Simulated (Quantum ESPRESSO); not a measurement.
# The (110) face of zinc-blende SiC (14-atom slab): surface electronic structure, part 4 of 6

How far below the vacuum do the levels of the (110) face of zinc-blende SiC (14-atom slab) lie, and where along the normal do they sit?

Quantum ESPRESSO 7.5; DFT, PBEsol, plane waves, ultrasoft GBRV pseudopotentials, scalar-relativistic.

So far, work function, upper face (eV): step 4 (planar potential and vacuum level) 5.45.

## (5) Projected DOS and spectra (continued)

Maxima picked by a test of local sharpness, so broad peaks and shoulders can be missing; peaks within 0.45 eV of a curve's cut are left out. Valence peaks, by row:

```
photon energy (eV)  binding energy (eV)  height (% of the maximum within 13 eV)  main shell  its share (%)
              21.2                7.598                                   53.87        C 2p          92.98
              21.2                4.548                                   62.89        C 2p          94.88
              21.2                3.498                                   97.13        C 2p          96.15
              21.2                2.648                                     100        C 2p          97.23
              21.2                1.998                                   93.73        C 2p          97.69
              21.2               0.4982                                    81.2        C 2p          97.91
               100                 11.5                                   78.92        C 2s          70.81
               100                7.598                                   71.51        C 2p          45.53
               100                4.648                                   71.65        C 2p          54.42
               100                3.498                                     100        C 2p           61.5
               100                2.648                                   93.33        C 2p          68.58
               100               0.4982                                   71.72        C 2p          78.51
              1254                 12.2                                     100        C 2s          54.85
              1254                 11.6                                   98.12        C 2s          61.41
              1254                7.598                                   93.42       Si 3s          73.82
              1254                5.748                                   42.34       Si 3s           45.3
              1254                4.898                                   49.23       Si 3s          40.76
              1254                3.548                                   51.24       Si 3p          43.58
              1254                2.748                                   37.69       Si 3p          50.32
              1254               0.4982                                   20.43        C 2s          41.81
              1487                 12.2                                     100        C 2s          53.49
              1487                7.598                                   96.41       Si 3s          76.26
              1487                5.798                                   42.03       Si 3s          49.22
              1487                4.898                                   48.37       Si 3s          44.21
              1487                3.548                                   49.11       Si 3p          41.45
              1487               0.4982                                   19.15        C 2s          43.43
              9252                12.25                                   78.02       Si 3s          59.58
              9252                7.598                                     100       Si 3s          90.94
              9252                4.898                                   35.54       Si 3s          74.28
              9252                3.548                                   29.35       Si 3s          67.94
              9252               0.4982                                   9.306        C 2s          49.53
```

The intensity has structure finer than the step of the table below, so its rows give means over 1 eV, whole bins alone (the curve runs from -16.2 to 1.43 eV). Peaks (eV: height): C K -3.6: 97.2, -2.6: 99.2, -2.0: 95.9, -0.5: 91.4; C K, E along x -7.6: 59.4, -3.5: 97.5, -2.6: 116, -2.0: 92.4; C K, E along y -7.7: 54.1, -3.6: 96.8, -1.9: 94.6, -0.5: 122; C K, E along z -7.7: 44.3, -3.6: 99.7, -2.0: 103, -0.5: 132; Si K-beta -11.5: 51.6, -3.6: 99.7.

Shapes are the site's partial DOS without matrix elements, which overweights lines from ligand s bands. The intensity by emission energy less the core level's binding energy, zero at the Fermi level; means over each step; 7 of 9 lines; values in % of the unpolarised maximum:

```
emission energy less the core level's binding energy (eV)   C K  C K, E along x  C K, E along y  C K, E along z  Si K-beta  Si K-beta, E along x  Si K-beta, E along y
                                                      -15  1.75            1.67            1.66            1.92       13.8                  14.8                  14.0
                                                      -14  3.34            3.26            3.22            3.55       24.5                  26.9                  24.9
                                                      -13  4.51            4.51            4.55            4.47       35.6                  39.6                  37.0
                                                      -12  5.08            4.96            4.92            5.38       48.1                  53.9                  48.7
                                                      -11  3.26            3.20            2.97            3.61       43.4                  51.5                  42.3
                                                      -10  1.73            2.04            1.71            1.44       15.3                  19.0                  13.9
                                                       -9  7.54            10.9            7.84            3.87       15.6                  20.0                  14.7
                                                       -8  37.8            42.3            40.0            31.1       34.6                  35.7                  32.8
                                                       -7  34.8            39.3            34.2            31.0       36.0                  35.7                  35.7
                                                       -6  32.9            38.3            31.9            28.4       45.1                  46.3                  46.0
                                                       -5  51.0            53.2            51.7            48.2       68.0                  67.2                  69.4
                                                       -4  67.9            76.6            64.6            62.6       83.9                  84.3                  86.2
                                                       -3  86.1            90.4            83.1            84.8       89.3                  88.0                  86.5
                                                       -2  82.2            83.9            80.4            82.5       62.7                  61.1                  59.9
                                                       -1  42.6            32.3            51.3            44.2       25.0                  23.5                  21.6
                                                        0  32.4            7.04            37.8            51.4       11.9                  9.67                  8.92
```

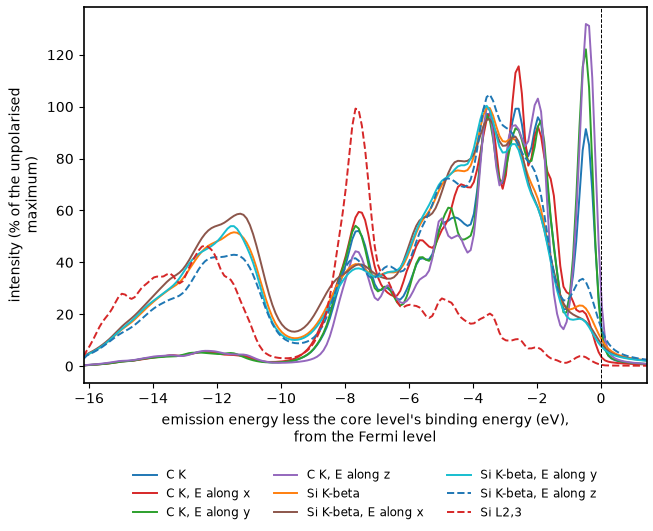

Intensity against emission energy less the core level's binding energy.

Window up to 5.6 eV. Shell moments, by row:

```
element  shell  occupied states an atom  centre of occupied part (eV)  rms width of occupied part (eV)  centre up to the window's top (eV)  rms width up to the window's top (eV)
      C     2s                    1.186                        -10.57                            3.563                              -8.276                                  6.189
      C     2p                     3.82                        -4.121                            2.807                              -3.319                                   3.58
     Si     3s                   0.8715                        -9.384                            3.752                              -6.351                                  6.556
     Si     3p                    2.026                         -6.59                            4.093                              -3.421                                  5.786
```

The spectra weight each projected shell by its atomic cross section (Dirac–Hartree–Slater) and angular factor, for unpolarised light with the analyser at 60° from the beam. Broadening, on top of any smearing of the DOS itself: a Gaussian of 0.35 eV and a Lorentzian of 0.2 eV plus 0.03 times the binding energy (full widths), Fermi edge at 300 K. Each atom is damped by exp[−depth/(λ cos θ)], θ = 0° from the normal, λ from the universal curve. Curves are cut 10 eV under the photon energy, above any shell that the free atom's threshold puts out of reach, or at the lower edge of the window: 11.2 eV at 21.2 eV, 16.2 eV at 100 eV, 16.2 eV at 1253.6 eV, 16.2 eV at 1486.7 eV and 16.2 eV at 9251.7 eV. Dipole terms alone, which is rough above 3 keV; no background, satellites or final-state effects.

Share of each shell in the spectrum's area (%), by photon energy:

```
shell  21.2 eV  100 eV  1253.6 eV  1486.7 eV  9251.7 eV
 C 2s      2.7    29.9       36.4       35.7       25.2
 C 2p     94.6    41.6        4.0        3.3        0.4
Si 3s      0.6     9.1       41.7       44.6       69.9
Si 3p      2.1    19.4       17.9       16.4        4.5
```

Cross sections used, in Mb an electron:

```
shell  21.2 eV  100 eV  1253.6 eV  1486.7 eV  9251.7 eV
 C 2s     0.58    0.18     5.0e-4     3.1e-4     1.3e-6
 C 2p      2.7   0.079     1.9e-5     9.8e-6     6.5e-9
Si 3s     0.13   0.076     7.8e-4     5.3e-4     4.8e-6
Si 3p     0.15   0.070     1.5e-4     8.8e-5     1.4e-7
```

The DOS rests on a finite mesh, so a small value at the Fermi level is uncertain. At the Fermi level the DOS is 0.98 states/eV a cell, and on the broadened curves C 2p holds 72 % of the total there.

Wall times in the study that this comes from, which may hold more runs than are used here (PBEsol, SiC, 14 atoms, k-mesh 8×6×1, cutoff 544.2 eV), all on 4 MPI ranks of Arm Neoverse V1, shared host:

| program | run | wall time |
| --- | --- | --- |
| Quantum ESPRESSO's pw.x | SCF | 99 s |
| Quantum ESPRESSO's projwfc.x | projections | 1.9 s |

Each time is that of one step. Some steps read the files of earlier runs, which need not all be listed here.

(Part 4 of 6 ends here.)

[Logs are printed without paths, hosts, clocks, repeated set-up lines and the standing remarks that a program may print on its own settings, such as how far it seeks lower states.]

[Hosts, paths, dates, database ids (printed as entryN), source tags and the programs' standing remarks are cut or masked in the printed files.]

[Maps of the electrostatic potential energy from the unnamed code leave out the sawtooth potential of an applied field or a dipole correction, so their vacuum need not be flat; work functions include it.]
